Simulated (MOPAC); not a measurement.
## Run report: CH3BrSi (charge +1), geometry relaxation (part 1 of 2)

The run: geometry relaxation of CH3BrSi, charge +1, multiplicity 2. Method and program: PM6-D3H4, unrestricted, dispersion D3H4 (MOPAC 23.2.5).

The geometry was optimised with PM6-D3H4.

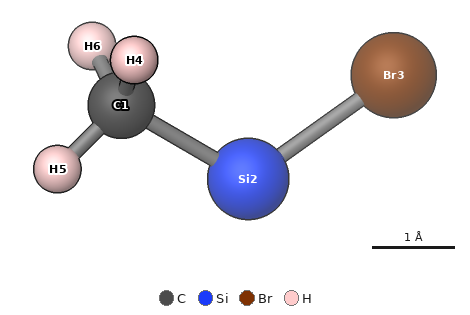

*The starting structure (ball-and-stick view, seen at a tilt; atoms are numbered from 1 in the order of the input).*

Bond lengths as drawn: Br–Si 2.23 Å, C–H 1.12 Å and C–Si 1.88 Å.

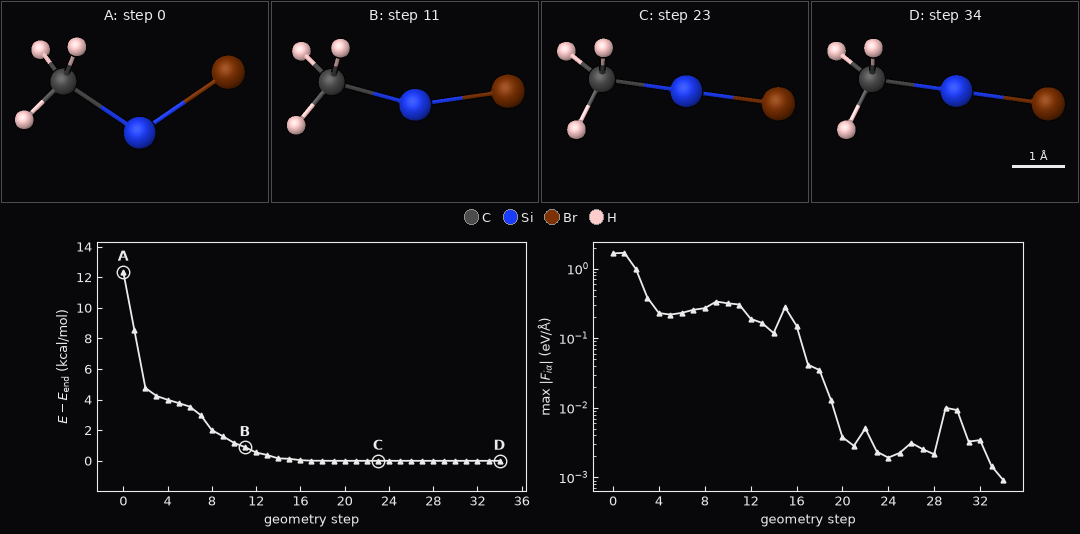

*Frames of the relaxation (ball-and-stick view, seen at a tilt) above the curves, on which the letters mark them (steps are counted from 0).*

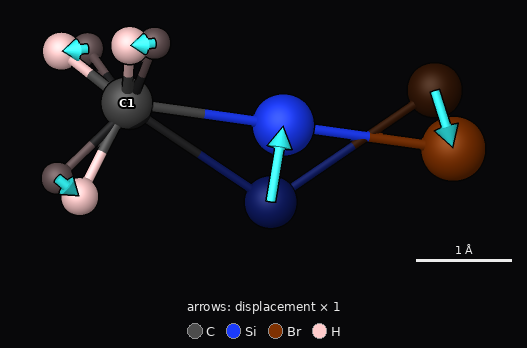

*Start (faint) and end (solid) with the displacements as teal arrows, at true length (ball-and-stick view, seen at a tilt). The two geometries are laid on each other by the best rigid fit.*

The atom that moves furthest after the best rigid fit is Si2 (0.83 Å). Largest moves by element: Si 0.83 Å, Br 0.65 Å, H 0.32 Å, C 0.06 Å. Distances before and after: Si2–Br3 2.233 → 1.954 Å, C1–Si2 1.885 → 1.805 Å, C1–H4 1.117 → 1.131 Å. Among the angles that change: C1–Si2–Br3 116.2° → 179.6°, Si2–C1–H5 106.5° → 111.9°, H4–C1–H5 109.0° → 107.0°. After 34 geometry steps the energy has fallen by 12.4 kcal/mol. The largest force component goes from 1.7 to 0.00092 eV/Å. (Atoms are counted from 1 in the order of the input.)

The input that produced these results follows, with the program's output.

The input (input.mop):
```
PM6-D3H4 DISP CHARGE=1 CYCLES=300 GNORM=0.05 AUX(PRECISION=9) THREADS=1
CH3BrSi optimise

C     -0.582616 +1     0.491782 +1    -0.220841 +1
Si     0.116911 +1    -0.712574 +1     1.048974 +1
Br     2.093135 +1    -1.628103 +1     0.557245 +1
H      0.084407 +1     1.374377 +1    -0.372396 +1
H     -1.567634 +1     0.843303 +1     0.183132 +1
H     -0.748398 +1     0.005868 +1    -1.212405 +1
```

Launch command:
```bash
mopac input.mop
```

Output:
```
MOPAC v23.2.5
PM6-D3H4 CALCULATION RESULTS

 *  PM6-D3H4   - CORRECT DISPERSION AND HYDROGEN BOND TERMS USING THE D3H4 METHOD
 *
 *
 *
 *                 CHARGE ON SYSTEM = +1
 *
 *
 *
 *  THREADS=1  - MULTI-THREADING NOT USED
 *  CYCLES=    - DO A MAXIMUM OF 300 STEPS
 *  GNORM      - EXIT WHEN GRADIENT NORM DROPS BELOW 0.050
 *  AUX        - OUTPUT AUXILIARY INFORMATION
 *  DISP       - PRINT DISPERSION AND HYDROGEN BOND ENERGIES
PM6-D3H4 DISP CHARGE=1 CYCLES=300 GNORM=0.05 AUX(PRECISION=9) THREADS=1
 CH3BrSi optimise

   ATOM   CHEMICAL          X               Y               Z
  NUMBER   SYMBOL      (ANGSTROMS)     (ANGSTROMS)     (ANGSTROMS)

     1       C         -0.58261600  *   0.49178200  *  -0.22084100  *
     2      Si          0.11691100  *  -0.71257400  *   1.04897400  *
     3      Br          2.09313500  *  -1.62810300  *   0.55724500  *
     4       H          0.08440700  *   1.37437700  *  -0.37239600  *
     5       H         -1.56763400  *   0.84330300  *   0.18313200  *
     6       H         -0.74839800  *   0.00586800  *  -1.21240500  *

          CARTESIAN COORDINATES

    NO.       ATOM           X           Y           Z

     1         C         -0.5826      0.4918     -0.2208
     2        Si          0.1169     -0.7126      1.0490
     3        Br          2.0931     -1.6281      0.5572
     4         H          0.0844      1.3744     -0.3724
     5         H         -1.5676      0.8433      0.1831
     6         H         -0.7484      0.0059     -1.2124

           Empirical Formula: C H3 Si Br  =     6 atoms

      MOLECULAR POINT GROUP   :   Cs

          UHF CALCULATION, NO. OF ALPHA ELECTRONS =    9
                           NO. OF BETA  ELECTRONS =    8

          Geometry optimization using EF

          DIAGONAL MATRIX USED AS START HESSIAN

 CYCLE:     1 TIME:   0.008 TIME LEFT:  2.00D  GRAD.:    74.619 HEAT:  196.4759
 CYCLE:     2 TIME:   0.008 TIME LEFT:  2.00D  GRAD.:    64.532 HEAT:  192.6638
 CYCLE:     3 TIME:   0.000 TIME LEFT:  2.00D  GRAD.:    34.022 HEAT:  188.8758
 CYCLE:     4 TIME:   0.008 TIME LEFT:  2.00D  GRAD.:    16.993 HEAT:  188.3548
 CYCLE:     5 TIME:   0.008 TIME LEFT:  2.00D  GRAD.:    11.120 HEAT:  188.1060
 CYCLE:     6 TIME:   0.000 TIME LEFT:  2.00D  GRAD.:    12.369 HEAT:  187.8898
 CYCLE:     7 TIME:   0.000 TIME LEFT:  2.00D  GRAD.:    13.970 HEAT:  187.6578
 CYCLE:     8 TIME:   0.008 TIME LEFT:  2.00D  GRAD.:    12.377 HEAT:  187.1007
 CYCLE:     9 TIME:   0.000 TIME LEFT:  2.00D  GRAD.:    11.573 HEAT:  186.1215
 CYCLE:    10 TIME:   0.008 TIME LEFT:  2.00D  GRAD.:    11.866 HEAT:  185.7182
 CYCLE:    11 TIME:   0.000 TIME LEFT:  2.00D  GRAD.:    11.391 HEAT:  185.2905
 CYCLE:    12 TIME:   0.008 TIME LEFT:  2.00D  GRAD.:    10.081 HEAT:  185.0054
 CYCLE:    13 TIME:   0.000 TIME LEFT:  2.00D  GRAD.:     8.319 HEAT:  184.6589
 CYCLE:    14 TIME:   0.008 TIME LEFT:  2.00D  GRAD.:     7.506 HEAT:  184.4920
 CYCLE:    15 TIME:   0.000 TIME LEFT:  2.00D  GRAD.:     5.034 HEAT:  184.2718
 CYCLE:    16 TIME:   0.008 TIME LEFT:  2.00D  GRAD.:    11.410 HEAT:  184.2446
 CYCLE:    17 TIME:   0.000 TIME LEFT:  2.00D  GRAD.:     5.555 HEAT:  184.1548
 CYCLE:    18 TIME:   0.008 TIME LEFT:  2.00D  GRAD.:     1.688 HEAT:  184.1196
 CYCLE:    19 TIME:   0.000 TIME LEFT:  2.00D  GRAD.:     1.675 HEAT:  184.1148
 CYCLE:    20 TIME:   0.008 TIME LEFT:  2.00D  GRAD.:     0.565 HEAT:  184.1125
 CYCLE:    21 TIME:   0.000 TIME LEFT:  2.00D  GRAD.:     0.172 HEAT:  184.1123
 CYCLE:    22 TIME:   0.008 TIME LEFT:  2.00D  GRAD.:     0.143 HEAT:  184.1123
 CYCLE:    23 TIME:   0.000 TIME LEFT:  2.00D  GRAD.:     0.219 HEAT:  184.1122
 CYCLE:    24 TIME:   0.000 TIME LEFT:  2.00D  GRAD.:     0.106 HEAT:  184.1122
 CYCLE:    25 TIME:   0.008 TIME LEFT:  2.00D  GRAD.:     0.098 HEAT:  184.1122
 CYCLE:    26 TIME:   0.000 TIME LEFT:  2.00D  GRAD.:     0.101 HEAT:  184.1121
 CYCLE:    27 TIME:   0.000 TIME LEFT:  2.00D  GRAD.:     0.138 HEAT:  184.1121
 CYCLE:    28 TIME:   0.008 TIME LEFT:  2.00D  GRAD.:     0.113 HEAT:  184.1120
 CYCLE:    29 TIME:   0.000 TIME LEFT:  2.00D  GRAD.:     0.093 HEAT:  184.1120
 CYCLE:    30 TIME:   0.008 TIME LEFT:  2.00D  GRAD.:     0.338 HEAT:  184.1117
 CYCLE:    31 TIME:   0.000 TIME LEFT:  2.00D  GRAD.:     0.284 HEAT:  184.1115
 CYCLE:    32 TIME:   0.000 TIME LEFT:  2.00D  GRAD.:     0.159 HEAT:  184.1120
 CYCLE:    33 TIME:   0.008 TIME LEFT:  2.00D  GRAD.:     0.135 HEAT:  184.1114
 CYCLE:    34 TIME:   0.008 TIME LEFT:  2.00D  GRAD.:     0.083 HEAT:  184.1115
 CYCLE:    35 TIME:   0.000 TIME LEFT:  2.00D  GRAD.:     0.043 HEAT:  184.1115

     GRADIENT =  0.04349 IS LESS THAN CUTOFF =  0.05000

 -------------------------------------------------------------------------------
 PM6-D3H4 DISP CHARGE=1 CYCLES=300 GNORM=0.05 AUX(PRECISION=9) THREADS=1
 CH3BrSi optimise

     GEOMETRY OPTIMISED USING EIGENVECTOR FOLLOWING (EF).
     SCF FIELD WAS ACHIEVED

                              PM6-D3H4 CALCULATION

          FINAL HEAT OF FORMATION =        184.11148 KCAL/MOL =     770.32243 KJ/MOL

          TOTAL ENERGY            =     -10529.22321 KCAL/MOL = ELECTRONIC ENERGY + CORE-CORE REPULSION
          ENERGY OF ATOMS         =      10708.85677 KCAL/MOL
                              SUM =        179.63356 KCAL/MOL
          DISPERSION ENERGY       =         -0.21691 KCAL/MOL
          H - H CORRECTION ENERGY =          4.69483 KCAL/MOL
                              SUM =        184.11148 KCAL/MOL = FINAL HEAT OF FORMATION

          TOTAL ENERGY            =       -456.59033 EV
          ELECTRONIC ENERGY       =      -1057.84285 EV
          CORE-CORE REPULSION     =        601.25252 EV
          COSMO AREA              =        112.74 SQUARE ANGSTROMS
          COSMO VOLUME            =        101.73 CUBIC ANGSTROMS

          GRADIENT NORM           =          0.04349          =       0.01775 PER ATOM
          IONIZATION POTENTIAL    =         12.570321 EV
          ALPHA SOMO LUMO (EV)    =        -12.570 -5.656
          BETA  SOMO LUMO (EV)    =        -15.491 -6.666
          NO. OF ALPHA ELECTRONS  =          9
          NO. OF BETA  ELECTRONS  =          8
          MOLECULAR WEIGHT        =        123.0242         POINT GROUP:  C3v

          MOLECULAR DIMENSIONS (Angstroms)

            Atom       Atom       Distance
            H     6   Br     3     4.31350
            H     5    H     4     1.81844
           Br     3    H     4     1.52615

          SCF CALCULATIONS        =         40

          WALL-CLOCK TIME         =      0.141 SECONDS
          COMPUTATION TIME        =      0.105 SECONDS

   ATOM   CHEMICAL          X               Y               Z
  NUMBER   SYMBOL      (ANGSTROMS)     (ANGSTROMS)     (ANGSTROMS)

     1       C         -0.79413476  *   0.54249734  *  -0.09064971  *
     2      Si          0.56097258  *  -0.56573750  *   0.34920091  *
     3      Br          2.03544913  *  -1.75513795  *   0.82937654  *
     4       H         -0.43733782  *   1.60572803  *  -0.23944273  *
     5       H         -1.59248589  *   0.57124444  *   0.71040713  *
     6       H         -1.30209480  *   0.22748081  *  -1.05113182  *

                             CARTESIAN COORDINATES

   1    C       -0.794134761     0.542497342    -0.090649711
   2   Si        0.560972579    -0.565737498     0.349200908
   3   Br        2.035449125    -1.755137947     0.829376542
   4    H       -0.437337823     1.605728025    -0.239442733
   5    H       -1.592485893     0.571244435     0.710407134
   6    H       -1.302094798     0.227480806    -1.051131822

           Empirical Formula: C H3 Si Br  =     6 atoms

      MOLECULAR POINT GROUP   :   C3v

          ALPHA EIGENVALUES
 -32.99296 -29.23225 -20.85836 -18.39555 -18.39396 -16.59636 -16.59633 -16.32751
 -12.57032  -5.65624  -5.65618  -4.02219  -4.02193  -3.70854  -3.22184  -3.22166
  -0.76315   0.99258   0.99290   2.14075 105.63120 105.83023 105.83024 106.31999
 106.31999

           BETA EIGENVALUES
 -31.58937 -29.16994 -20.30116 -18.36227 -18.36067 -16.43354 -16.43350 -15.49101
  -6.66616  -5.08442  -5.08436  -3.95956  -3.95931  -3.18285  -3.18242  -3.00021
  -0.66304   1.02093   1.02126   2.16393 106.44178 106.44178 106.84033 106.84035
 106.95120

              NET ATOMIC CHARGES AND DIPOLE CONTRIBUTIONS

  ATOM NO.   TYPE          CHARGE      No. of ELECS.   s-Pop       p-Pop       d-Pop
    1          C          -0.813914        4.8139     1.09636     3.71755
    2         Si           0.919962        3.0800     1.46514     1.09229     0.52261
    3         Br           0.167683        6.8323     1.91158     4.91732     0.00341
    4          H           0.242049        0.7580     0.75795
    5          H           0.242103        0.7579     0.75790
    6          H           0.242118        0.7579     0.75788
 DIPOLE           X         Y         Z       TOTAL
 POINT-CHG.    -3.113     2.508    -1.014     4.125
 HYBRID        -0.567     0.464    -0.184     0.756
 SUM           -3.680     2.973    -1.198     4.880

          ATOMIC ORBITAL ELECTRON POPULATIONS

     Atom    s        px        py        pz      x^2-y^2     xz        z^2       yz        xy
    1  C   1.09636   1.26087   1.24331   1.21337
    2 Si   1.46514   0.44896   0.38003   0.26331   0.11474   0.08891   0.06806   0.05826   0.19264
    3 Br   1.91158   1.57552   1.62886   1.71294   0.00066   0.00054   0.00046   0.00037   0.00138
    4  H   0.75795
    5  H   0.75790
    6  H   0.75788

                    (SZ)    =    0.500000
                    (S**2)  =    0.753865

          ATOMIC ORBITAL SPIN POPULATIONS

    Atom   Total    s     px     py     pz   x^2-y^2  xz     z^2    yz     xy
         Atomic
    1  C  0.0992  0.017  0.045  0.031  0.006
    2 Si  0.5770  0.358 -0.002  0.001  0.004  0.005  0.022  0.036  0.014  0.138
    3 Br  0.3307  0.003  0.188  0.121  0.019  0.000  0.000  0.000  0.000  0.000
    4  H -0.0023 -0.002
    5  H -0.0023 -0.002
    6  H -0.0023 -0.002

 *                    *
 * JOB ENDED NORMALLY *
 *                    *

 TOTAL JOB TIME:             0.14 SECONDS

 == MOPAC DONE ==
```

Trajectory as extended XYZ (Å, eV, eV/Å), 35 frames, from step=0 to step=34:
```
6
Properties=species:S:1:pos:R:3:forces:R:3 step=0 energy=8.52000
C    -0.5826    0.4918   -0.2208    0.0957  -0.8683   1.3270
Si    0.1169   -0.7126    1.0490    1.4410   0.1254  -1.6595
Br    2.0931   -1.6281    0.5572   -1.4985   0.5570   0.5977
H     0.0844    1.3744   -0.3724    0.1736   0.1437  -0.0037
H    -1.5676    0.8433    0.1831   -0.2135   0.1818  -0.0859
H    -0.7484    0.0059   -1.2124    0.0018  -0.1396  -0.1757
6
Properties=species:S:1:pos:R:3:forces:R:3 step=1 energy=8.35469
C    -0.5810    0.4607   -0.1614   -0.0733   0.4661  -1.1122
Si    0.1513   -0.7016    0.9909    1.6870  -0.7720  -0.4148
Br    2.0724   -1.6223    0.5700   -1.2224   0.4551   0.4799
H     0.0874    1.3756   -0.3793   -0.2040  -0.3761   0.2586
H    -1.5706    0.8482    0.1823   -0.2664   0.1136   0.1098
H    -0.7503   -0.0028   -1.2169    0.0790   0.1133   0.6787
6
Properties=species:S:1:pos:R:3:forces:R:3 step=2 energy=8.19043
C    -0.5823    0.4454   -0.1580   -0.1772   0.9879   0.3474
Si    0.2347   -0.7238    0.9352    0.4352  -0.1335  -0.1442
Br    2.0248   -1.6024    0.5883   -0.0623  -0.1184   0.2522
H     0.0861    1.3622   -0.3530   -0.1857  -0.2446   0.1695
H    -1.5798    0.8585    0.2086    0.2091  -0.1565  -0.0022
H    -0.7526   -0.0069   -1.1503   -0.2190  -0.3348  -0.6227
6
Properties=species:S:1:pos:R:3:forces:R:3 step=3 energy=8.16784
C    -0.5904    0.4619   -0.1525    0.0649  -0.1935  -0.1030
Si    0.2536   -0.7312    0.9277   -0.1113   0.3287  -0.3828
Br    2.0180   -1.6008    0.5926    0.2352  -0.2671   0.1956
H     0.0805    1.3507   -0.3497   -0.0326   0.1002   0.0859
H    -1.5788    0.8525    0.2096   -0.0455  -0.0128   0.0633
H    -0.7586   -0.0213   -1.1714   -0.1107   0.0446   0.1409
6
Properties=species:S:1:pos:R:3:forces:R:3 step=4 energy=8.15705
C    -0.5954    0.4608   -0.1508   -0.0279  -0.0252  -0.1033
Si    0.2554   -0.7217    0.9115    0.1098   0.0343  -0.1415
Br    2.0200   -1.6049    0.5972    0.1751  -0.2301   0.1965
H     0.0766    1.3495   -0.3357   -0.0161   0.1732   0.0147
H    -1.5801    0.8483    0.2245   -0.0887   0.0016   0.0364
H    -0.7641   -0.0255   -1.1624   -0.1521   0.0462  -0.0028
6
Properties=species:S:1:pos:R:3:forces:R:3 step=5 energy=8.14767
C    -0.6070    0.4621   -0.1514    0.0465   0.1888  -0.0299
Si    0.2645   -0.7124    0.8891    0.1854  -0.1217   0.0214
Br    2.0219   -1.6112    0.6055    0.1788  -0.2187   0.1760
H     0.0704    1.3596   -0.3200   -0.1475   0.0532  -0.0436
H    -1.5856    0.8438    0.2502   -0.0711  -0.0115  -0.0507
H    -0.7771   -0.0284   -1.1574   -0.1921   0.1098  -0.0733
6
Properties=species:S:1:pos:R:3:forces:R:3 step=6 energy=8.13761
C    -0.6210    0.4699   -0.1504    0.1580   0.1372  -0.0113
Si    0.2738   -0.7047    0.8669    0.2312  -0.1849   0.0825
Br    2.0265   -1.6196    0.6148    0.1428  -0.1891   0.1633
H     0.0570    1.3701   -0.3124   -0.2026   0.0437  -0.0804
H    -1.5940    0.8371    0.2695   -0.1273   0.0341  -0.0551
H    -0.7972   -0.0250   -1.1530   -0.2022   0.1591  -0.0989
```
